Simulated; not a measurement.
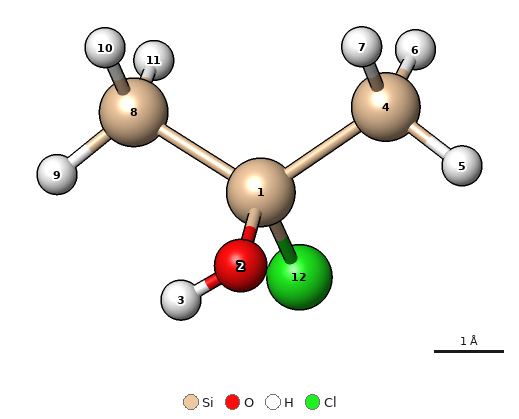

Figure 1. The starting structure (ball-and-stick view, seen at a tilt; atoms are numbered from 1 in the order of the input). Bond lengths as drawn: Cl–Si 2.17 Å, H–O 1.04 Å, H–Si 1.46 Å, O–Si 1.73 Å and Si–Si 2.28 to 2.29 Å.

# Molecular dynamics, with input and output: Si₃H₇ClO (part 1 of 3)

Si₃H₇ClO, computed with RKS revPBE/STO-3G.

It belongs to a series of runs on one base structure; here: dynamics from the start. Figures and captions count atoms from 1; the log counts them from 0 in places.

## The input
```yaml
crystal:
  periodic: [false, false, false]
  atoms:
    - { symbol: Si, position_ang: [0.009982, -0.005962, -0.125995] }
    - { symbol: O, position_ang: [-0.085579, -0.449288, 1.546423] }
    - { symbol: H, position_ang: [-1.093411, -0.36537, 1.773146] }
    - { symbol: Si, position_ang: [2.235751, -0.022396, -0.625668] }
    - { symbol: H, position_ang: [2.848873, -1.289587, -0.25006] }
    - { symbol: H, position_ang: [2.430142, 0.193467, -2.053657] }
    - { symbol: H, position_ang: [2.909644, 1.054148, 0.091959] }
    - { symbol: Si, position_ang: [-1.145545, 1.899961, -0.661576] }
    - { symbol: H, position_ang: [-2.527877, 1.814585, -0.204583] }
    - { symbol: H, position_ang: [-0.525997, 3.053537, -0.01766] }
    - { symbol: H, position_ang: [-1.138221, 2.120733, -2.102708] }
    - { symbol: Cl, position_ang: [-0.949462, -1.583328, -1.270022] }
basis:
  gaussian: { orbitals: STO-3G }
hamiltonian:
  xc: revpbe
md:
  timestep: 0.25
  n_steps: 225
  ensemble: nvt_langevin
  temperature: 100.0
  initial_velocities: maxwell_boltzmann
  seed: 370629
  friction: 0.005
  temperature_schedule:
    - { n_steps: 55, end_temperature: 100.0 }
    - { n_steps: 169, end_temperature: 10.0 }
```

Machine: 1 thread of Intel Xeon @ 2.50GHz (Skylake/Cascade Lake), 64 GiB of memory available, shared host.

Command:
```bash
dft run input.yaml --threads 1 --pin off --max-ram 2048MiB --backend cpu --events-out ev --progress --plain --runs-dir out
```

## Log
```
Engine: dft, x86_64-unknown-linux-gnu
Functional definition: revPBE
  parameter kappa = 1.245
  parameter beta = 0.06672455060314922
  exchange = pbe_x(kappa = kappa, mu = beta*pi^2/3)
  correlation = pbe_c(beta = beta)
621 factors; integrals over basis functions are off by at most 9.5e-6 eV
mean field evaluation 1: about -37867.8749 eV, gradient 3.4e1 eV
mean field evaluation 2: about -37856.6760 eV, gradient 7.3e1 eV
mean field evaluation 4: about -37872.1856 eV, gradient 4.7e0 eV
mean field evaluation 8: about -37872.2086 eV, gradient 5.2e-2 eV
mean field -37872.20864341 eV, -1391.7779969404 hartree, gradient 3.6e-5 eV, S^2 0.000000; 0 other end points of the search recorded, 0 dependent functions left out
the calculation of the forces begins
reference -37872.20867576 eV, -1391.7779981292 hartree; 37, 37 occupied and 11, 11 virtual orbitals, 621 factors
md step     0: t =     0.00 fs  T =    91.7 K (target 100.0 K)  F+E_penalty+E_count = -37872.20864341 eV  E_kin = 0.142186 eV  (22 SCF iters)
these checks for a lower state are left out or cut short: starts, cluster_reference, orbital_swaps, neighbouring_geometries, increment
621 factors; integrals over basis functions are off by at most 9.5e-6 eV
mean field evaluation 16: about -37872.2076 eV, gradient 1.6e-1 eV
mean field -37872.20770321 eV, -1391.7779623887 hartree, gradient 1.6e-5 eV, S^2 0.000000; 0 other end points of the search recorded, 0 dependent functions left out
the calculation of the forces begins
reference -37872.20773557 eV, -1391.7779635779 hartree; 37, 37 occupied and 11, 11 virtual orbitals, 621 factors
md step     1: t =     0.25 fs  T =    89.4 K (target 100.0 K)  F+E_penalty+E_count = -37872.20770321 eV  E_kin = 0.138627 eV  (20 SCF iters)
[... from here on the SCF iterations and repeated set-up lines of each step are left out, up to the last step ...]
md step     2: t =     0.50 fs  T =    90.7 K (target 100.0 K)  F+E_penalty+E_count = -37872.20498711 eV  E_kin = 0.140645 eV  (20 SCF iters)
md step     3: t =     0.75 fs  T =    87.2 K (target 100.0 K)  F+E_penalty+E_count = -37872.20063633 eV  E_kin = 0.135213 eV  (20 SCF iters)
md step     4: t =     1.00 fs  T =    84.0 K (target 100.0 K)  F+E_penalty+E_count = -37872.19493093 eV  E_kin = 0.130354 eV  (20 SCF iters)
md step     5: t =     1.25 fs  T =    80.4 K (target 100.0 K)  F+E_penalty+E_count = -37872.18820430 eV  E_kin = 0.124667 eV  (20 SCF iters)
md step     6: t =     1.50 fs  T =    77.7 K (target 100.0 K)  F+E_penalty+E_count = -37872.18076644 eV  E_kin = 0.120501 eV  (20 SCF iters)
md step     7: t =     1.75 fs  T =    73.4 K (target 100.0 K)  F+E_penalty+E_count = -37872.17309758 eV  E_kin = 0.113862 eV  (20 SCF iters)
md step     8: t =     2.00 fs  T =    70.1 K (target 100.0 K)  F+E_penalty+E_count = -37872.16561312 eV  E_kin = 0.108701 eV  (20 SCF iters)
md step     9: t =     2.25 fs  T =    64.7 K (target 100.0 K)  F+E_penalty+E_count = -37872.15873271 eV  E_kin = 0.100370 eV  (20 SCF iters)
md step    10: t =     2.50 fs  T =    59.7 K (target 100.0 K)  F+E_penalty+E_count = -37872.15306104 eV  E_kin = 0.092663 eV  (19 SCF iters)
md step    11: t =     2.75 fs  T =    56.9 K (target 100.0 K)  F+E_penalty+E_count = -37872.14864364 eV  E_kin = 0.088307 eV  (19 SCF iters)
md step    12: t =     3.00 fs  T =    55.9 K (target 100.0 K)  F+E_penalty+E_count = -37872.14535941 eV  E_kin = 0.086683 eV  (19 SCF iters)
md step    13: t =     3.25 fs  T =    54.3 K (target 100.0 K)  F+E_penalty+E_count = -37872.14352572 eV  E_kin = 0.084299 eV  (19 SCF iters)
md step    14: t =     3.50 fs  T =    53.8 K (target 100.0 K)  F+E_penalty+E_count = -37872.14313158 eV  E_kin = 0.083432 eV  (19 SCF iters)
md step    15: t =     3.75 fs  T =    55.4 K (target 100.0 K)  F+E_penalty+E_count = -37872.14386955 eV  E_kin = 0.085943 eV  (19 SCF iters)
md step    16: t =     4.00 fs  T =    55.2 K (target 100.0 K)  F+E_penalty+E_count = -37872.14560297 eV  E_kin = 0.085554 eV  (18 SCF iters)
md step    17: t =     4.25 fs  T =    58.8 K (target 100.0 K)  F+E_penalty+E_count = -37872.14827691 eV  E_kin = 0.091242 eV  (20 SCF iters)
md step    18: t =     4.50 fs  T =    62.5 K (target 100.0 K)  F+E_penalty+E_count = -37872.15168074 eV  E_kin = 0.096905 eV  (20 SCF iters)
md step    19: t =     4.75 fs  T =    65.7 K (target 100.0 K)  F+E_penalty+E_count = -37872.15529855 eV  E_kin = 0.101846 eV  (20 SCF iters)
md step    20: t =     5.00 fs  T =    68.4 K (target 100.0 K)  F+E_penalty+E_count = -37872.15885191 eV  E_kin = 0.106076 eV  (20 SCF iters)
md step    21: t =     5.25 fs  T =    70.6 K (target 100.0 K)  F+E_penalty+E_count = -37872.16209460 eV  E_kin = 0.109445 eV  (20 SCF iters)
md step    22: t =     5.50 fs  T =    73.9 K (target 100.0 K)  F+E_penalty+E_count = -37872.16455121 eV  E_kin = 0.114635 eV  (23 SCF iters)
md step    23: t =     5.75 fs  T =    75.3 K (target 100.0 K)  F+E_penalty+E_count = -37872.16596175 eV  E_kin = 0.116874 eV  (20 SCF iters)
md step    24: t =     6.00 fs  T =    74.8 K (target 100.0 K)  F+E_penalty+E_count = -37872.16627750 eV  E_kin = 0.115979 eV  (20 SCF iters)
md step    25: t =     6.25 fs  T =    73.7 K (target 100.0 K)  F+E_penalty+E_count = -37872.16549520 eV  E_kin = 0.114256 eV  (20 SCF iters)
md step    26: t =     6.50 fs  T =    71.8 K (target 100.0 K)  F+E_penalty+E_count = -37872.16363030 eV  E_kin = 0.111349 eV  (20 SCF iters)
md step    27: t =     6.75 fs  T =    70.6 K (target 100.0 K)  F+E_penalty+E_count = -37872.16069582 eV  E_kin = 0.109483 eV  (20 SCF iters)
md step    28: t =     7.00 fs  T =    70.7 K (target 100.0 K)  F+E_penalty+E_count = -37872.15677004 eV  E_kin = 0.109646 eV  (20 SCF iters)
md step    29: t =     7.25 fs  T =    69.5 K (target 100.0 K)  F+E_penalty+E_count = -37872.15191465 eV  E_kin = 0.107807 eV  (20 SCF iters)
md step    30: t =     7.50 fs  T =    68.0 K (target 100.0 K)  F+E_penalty+E_count = -37872.14624307 eV  E_kin = 0.105510 eV  (20 SCF iters)
md step    31: t =     7.75 fs  T =    62.4 K (target 100.0 K)  F+E_penalty+E_count = -37872.14010599 eV  E_kin = 0.096737 eV  (20 SCF iters)
md step    32: t =     8.00 fs  T =    57.2 K (target 100.0 K)  F+E_penalty+E_count = -37872.13396023 eV  E_kin = 0.088729 eV  (17 SCF iters)
md step    33: t =     8.25 fs  T =    51.6 K (target 100.0 K)  F+E_penalty+E_count = -37872.12799395 eV  E_kin = 0.080048 eV  (16 SCF iters)
md step    34: t =     8.50 fs  T =    47.0 K (target 100.0 K)  F+E_penalty+E_count = -37872.12237257 eV  E_kin = 0.072929 eV  (16 SCF iters)
md step    35: t =     8.75 fs  T =    45.0 K (target 100.0 K)  F+E_penalty+E_count = -37872.11721972 eV  E_kin = 0.069760 eV  (17 SCF iters)
md step    36: t =     9.00 fs  T =    44.0 K (target 100.0 K)  F+E_penalty+E_count = -37872.11266067 eV  E_kin = 0.068257 eV  (17 SCF iters)
md step    37: t =     9.25 fs  T =    42.9 K (target 100.0 K)  F+E_penalty+E_count = -37872.10895480 eV  E_kin = 0.066599 eV  (17 SCF iters)
md step    38: t =     9.50 fs  T =    41.1 K (target 100.0 K)  F+E_penalty+E_count = -37872.10649053 eV  E_kin = 0.063706 eV  (17 SCF iters)
md step    39: t =     9.75 fs  T =    41.2 K (target 100.0 K)  F+E_penalty+E_count = -37872.10523816 eV  E_kin = 0.063929 eV  (20 SCF iters)
md step    40: t =    10.00 fs  T =    41.7 K (target 100.0 K)  F+E_penalty+E_count = -37872.10520570 eV  E_kin = 0.064725 eV  (17 SCF iters)
md step    41: t =    10.25 fs  T =    47.1 K (target 100.0 K)  F+E_penalty+E_count = -37872.10657669 eV  E_kin = 0.073102 eV  (17 SCF iters)
md step    42: t =    10.50 fs  T =    49.2 K (target 100.0 K)  F+E_penalty+E_count = -37872.10911550 eV  E_kin = 0.076361 eV  (20 SCF iters)
md step    43: t =    10.75 fs  T =    49.7 K (target 100.0 K)  F+E_penalty+E_count = -37872.11249148 eV  E_kin = 0.077116 eV  (20 SCF iters)
md step    44: t =    11.00 fs  T =    52.7 K (target 100.0 K)  F+E_penalty+E_count = -37872.11647646 eV  E_kin = 0.081741 eV  (20 SCF iters)
md step    45: t =    11.25 fs  T =    55.1 K (target 100.0 K)  F+E_penalty+E_count = -37872.12086765 eV  E_kin = 0.085495 eV  (20 SCF iters)
md step    46: t =    11.50 fs  T =    58.6 K (target 100.0 K)  F+E_penalty+E_count = -37872.12552229 eV  E_kin = 0.090848 eV  (20 SCF iters)
md step    47: t =    11.75 fs  T =    59.6 K (target 100.0 K)  F+E_penalty+E_count = -37872.13016577 eV  E_kin = 0.092466 eV  (22 SCF iters)
md step    48: t =    12.00 fs  T =    62.1 K (target 100.0 K)  F+E_penalty+E_count = -37872.13465839 eV  E_kin = 0.096322 eV  (20 SCF iters)
md step    49: t =    12.25 fs  T =    63.3 K (target 100.0 K)  F+E_penalty+E_count = -37872.13865878 eV  E_kin = 0.098160 eV  (20 SCF iters)
md step    50: t =    12.50 fs  T =    63.5 K (target 100.0 K)  F+E_penalty+E_count = -37872.14181768 eV  E_kin = 0.098543 eV  (20 SCF iters)
md step    51: t =    12.75 fs  T =    64.6 K (target 100.0 K)  F+E_penalty+E_count = -37872.14406647 eV  E_kin = 0.100192 eV  (20 SCF iters)
md step    52: t =    13.00 fs  T =    67.1 K (target 100.0 K)  F+E_penalty+E_count = -37872.14531903 eV  E_kin = 0.104109 eV  (20 SCF iters)
md step    53: t =    13.25 fs  T =    67.3 K (target 100.0 K)  F+E_penalty+E_count = -37872.14547115 eV  E_kin = 0.104357 eV  (20 SCF iters)
md step    54: t =    13.50 fs  T =    67.6 K (target 100.0 K)  F+E_penalty+E_count = -37872.14442406 eV  E_kin = 0.104896 eV  (20 SCF iters)
md step    55: t =    13.75 fs  T =    67.3 K (target 100.0 K)  F+E_penalty+E_count = -37872.14211870 eV  E_kin = 0.104449 eV  (20 SCF iters)
md step    56: t =    14.00 fs  T =    64.6 K (target 99.7 K)  F+E_penalty+E_count = -37872.13867989 eV  E_kin = 0.100181 eV  (20 SCF iters)
md step    57: t =    14.25 fs  T =    63.6 K (target 99.2 K)  F+E_penalty+E_count = -37872.13422961 eV  E_kin = 0.098639 eV  (20 SCF iters)
md step    58: t =    14.50 fs  T =    61.3 K (target 98.7 K)  F+E_penalty+E_count = -37872.12894526 eV  E_kin = 0.095139 eV  (20 SCF iters)
md step    59: t =    14.75 fs  T =    56.9 K (target 98.1 K)  F+E_penalty+E_count = -37872.12329863 eV  E_kin = 0.088215 eV  (20 SCF iters)
md step    60: t =    15.00 fs  T =    54.3 K (target 97.6 K)  F+E_penalty+E_count = -37872.11768843 eV  E_kin = 0.084267 eV  (20 SCF iters)
md step    61: t =    15.25 fs  T =    50.2 K (target 97.1 K)  F+E_penalty+E_count = -37872.11232758 eV  E_kin = 0.077901 eV  (20 SCF iters)
md step    62: t =    15.50 fs  T =    48.2 K (target 96.5 K)  F+E_penalty+E_count = -37872.10759408 eV  E_kin = 0.074820 eV  (20 SCF iters)
md step    63: t =    15.75 fs  T =    46.6 K (target 96.0 K)  F+E_penalty+E_count = -37872.10380084 eV  E_kin = 0.072245 eV  (20 SCF iters)
md step    64: t =    16.00 fs  T =    45.6 K (target 95.5 K)  F+E_penalty+E_count = -37872.10122554 eV  E_kin = 0.070783 eV  (20 SCF iters)
md step    65: t =    16.25 fs  T =    44.1 K (target 94.9 K)  F+E_penalty+E_count = -37872.09992658 eV  E_kin = 0.068400 eV  (20 SCF iters)
md step    66: t =    16.50 fs  T =    45.0 K (target 94.4 K)  F+E_penalty+E_count = -37872.09983452 eV  E_kin = 0.069846 eV  (19 SCF iters)
md step    67: t =    16.75 fs  T =    46.2 K (target 93.9 K)  F+E_penalty+E_count = -37872.10113111 eV  E_kin = 0.071674 eV  (19 SCF iters)
md step    68: t =    17.00 fs  T =    47.9 K (target 93.3 K)  F+E_penalty+E_count = -37872.10388863 eV  E_kin = 0.074355 eV  (20 SCF iters)
md step    69: t =    17.25 fs  T =    48.2 K (target 92.8 K)  F+E_penalty+E_count = -37872.10780031 eV  E_kin = 0.074785 eV  (20 SCF iters)
md step    70: t =    17.50 fs  T =    49.5 K (target 92.3 K)  F+E_penalty+E_count = -37872.11261425 eV  E_kin = 0.076806 eV  (23 SCF iters)
md step    71: t =    17.75 fs  T =    54.7 K (target 91.7 K)  F+E_penalty+E_count = -37872.11815246 eV  E_kin = 0.084831 eV  (20 SCF iters)
md step    72: t =    18.00 fs  T =    58.0 K (target 91.2 K)  F+E_penalty+E_count = -37872.12410873 eV  E_kin = 0.090019 eV  (20 SCF iters)
md step    73: t =    18.25 fs  T =    60.6 K (target 90.7 K)  F+E_penalty+E_count = -37872.13009552 eV  E_kin = 0.094015 eV  (20 SCF iters)
md step    74: t =    18.50 fs  T =    65.0 K (target 90.1 K)  F+E_penalty+E_count = -37872.13580498 eV  E_kin = 0.100773 eV  (20 SCF iters)
md step    75: t =    18.75 fs  T =    65.7 K (target 89.6 K)  F+E_penalty+E_count = -37872.14093031 eV  E_kin = 0.101957 eV  (20 SCF iters)
md step    76: t =    19.00 fs  T =    68.8 K (target 89.1 K)  F+E_penalty+E_count = -37872.14514440 eV  E_kin = 0.106682 eV  (20 SCF iters)
md step    77: t =    19.25 fs  T =    71.6 K (target 88.6 K)  F+E_penalty+E_count = -37872.14816135 eV  E_kin = 0.111031 eV  (20 SCF iters)
md step    78: t =    19.50 fs  T =    73.3 K (target 88.0 K)  F+E_penalty+E_count = -37872.14979849 eV  E_kin = 0.113724 eV  (20 SCF iters)
md step    79: t =    19.75 fs  T =    72.3 K (target 87.5 K)  F+E_penalty+E_count = -37872.15000511 eV  E_kin = 0.112102 eV  (20 SCF iters)
md step    80: t =    20.00 fs  T =    69.7 K (target 87.0 K)  F+E_penalty+E_count = -37872.14882979 eV  E_kin = 0.108114 eV  (20 SCF iters)
md step    81: t =    20.25 fs  T =    69.0 K (target 86.4 K)  F+E_penalty+E_count = -37872.14642130 eV  E_kin = 0.107077 eV  (20 SCF iters)
md step    82: t =    20.50 fs  T =    65.7 K (target 85.9 K)  F+E_penalty+E_count = -37872.14304846 eV  E_kin = 0.101985 eV  (20 SCF iters)
md step    83: t =    20.75 fs  T =    63.2 K (target 85.4 K)  F+E_penalty+E_count = -37872.13918412 eV  E_kin = 0.098096 eV  (20 SCF iters)
md step    84: t =    21.00 fs  T =    59.8 K (target 84.8 K)  F+E_penalty+E_count = -37872.13524075 eV  E_kin = 0.092807 eV  (19 SCF iters)
md step    85: t =    21.25 fs  T =    57.8 K (target 84.3 K)  F+E_penalty+E_count = -37872.13161103 eV  E_kin = 0.089729 eV  (16 SCF iters)
md step    86: t =    21.50 fs  T =    56.1 K (target 83.8 K)  F+E_penalty+E_count = -37872.12854217 eV  E_kin = 0.086966 eV  (17 SCF iters)
md step    87: t =    21.75 fs  T =    55.1 K (target 83.2 K)  F+E_penalty+E_count = -37872.12617724 eV  E_kin = 0.085405 eV  (17 SCF iters)
md step    88: t =    22.00 fs  T =    55.2 K (target 82.7 K)  F+E_penalty+E_count = -37872.12479516 eV  E_kin = 0.085638 eV  (18 SCF iters)
md step    89: t =    22.25 fs  T =    56.3 K (target 82.2 K)  F+E_penalty+E_count = -37872.12449781 eV  E_kin = 0.087379 eV  (18 SCF iters)
md step    90: t =    22.50 fs  T =    56.2 K (target 81.6 K)  F+E_penalty+E_count = -37872.12508601 eV  E_kin = 0.087128 eV  (18 SCF iters)
md step    91: t =    22.75 fs  T =    57.6 K (target 81.1 K)  F+E_penalty+E_count = -37872.12644735 eV  E_kin = 0.089274 eV  (18 SCF iters)
md step    92: t =    23.00 fs  T =    56.8 K (target 80.6 K)  F+E_penalty+E_count = -37872.12865596 eV  E_kin = 0.088127 eV  (19 SCF iters)
md step    93: t =    23.25 fs  T =    58.7 K (target 80.0 K)  F+E_penalty+E_count = -37872.13179607 eV  E_kin = 0.091006 eV  (19 SCF iters)
md step    94: t =    23.50 fs  T =    61.2 K (target 79.5 K)  F+E_penalty+E_count = -37872.13578347 eV  E_kin = 0.094885 eV  (19 SCF iters)
md step    95: t =    23.75 fs  T =    62.5 K (target 79.0 K)  F+E_penalty+E_count = -37872.14047603 eV  E_kin = 0.096868 eV  (24 SCF iters)
md step    96: t =    24.00 fs  T =    65.5 K (target 78.4 K)  F+E_penalty+E_count = -37872.14571391 eV  E_kin = 0.101660 eV  (20 SCF iters)
md step    97: t =    24.25 fs  T =    71.5 K (target 77.9 K)  F+E_penalty+E_count = -37872.15117764 eV  E_kin = 0.110863 eV  (20 SCF iters)
```

The revPBE/STO-3G dynamics run behind this (12 atoms in its input) took 13 min (wall time) on one thread of Intel Xeon Platinum 8259CL (Skylake/Cascade Lake). The machine was shared, so the time is rough. The program was a development build.
